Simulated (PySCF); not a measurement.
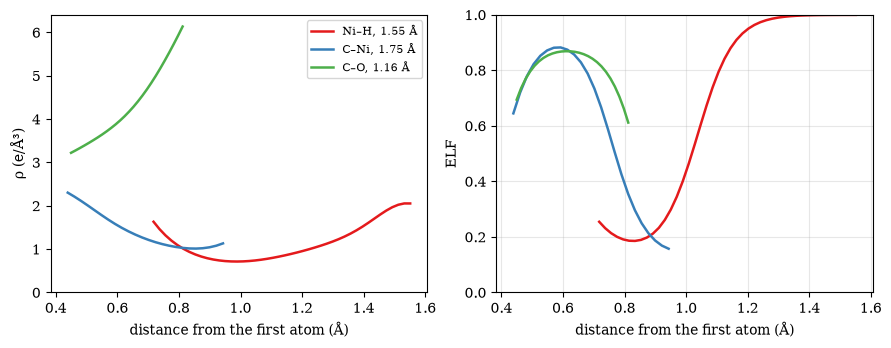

Figure. C3HNiO3 (SMILES [H][Ni-](<-[C-]#[O+])(<-[C-]#[O+])<-[C-]#[O+]) (charge −1). Electron density and ELF along straight lines between neighbouring atoms. The curves leave out the atomic cores.

Geometry: PBE0-D3(BJ)/def2-SVP.

Computed with PySCF 2.14.0, CAM-B3LYP/def2-SVPD, SCF density, gas phase.

The calculation's input:

```
{"job": {"kind": "uv", "xc": "CAM-B3LYP", "basis": "def2-SVPD", "ip": false, "nstates": 15}, "charge": -1, "multiplicity": 1}
Ni     0.009801     0.004576     0.063998
H     -0.108318     0.261483     1.589029
C      1.754073    -0.065741    -0.109738
O      2.913316    -0.096417    -0.117229
C     -0.796981     1.436410    -0.550681
O     -1.347952     2.413004    -0.846800
C     -0.853386    -1.517118    -0.068313
O     -1.432322    -2.521877    -0.043975
```

Launched as:

```sh
OMP_NUM_THREADS=1 python probes_run.py task.json out
```

### What can be read from the curves?

Ni–H (1.55 Å): the density is about 1.2 e/Å³ at the midpoint; the ELF climbs to about 1 towards the hydrogen.
C–Ni (1.75 Å): ρ at the midpoint is about 1 e/Å³; the ELF peaks at about 0.90 in the valence shell of C, 0.6 Å from its nucleus, and is about 0.20 at the midpoint.
C–O (1.16 Å): ρ at the midpoint is about 3.8 e/Å³; the ELF peaks at about 0.85 between the atoms; a multiple bond.

Run time: the TDDFT CAM-B3LYP/def2-SVPD run behind this (8 atoms in its input) took 38 s on one thread of Arm Neoverse V2, with a peak memory of 0.81 GiB. The host was shared with other jobs.
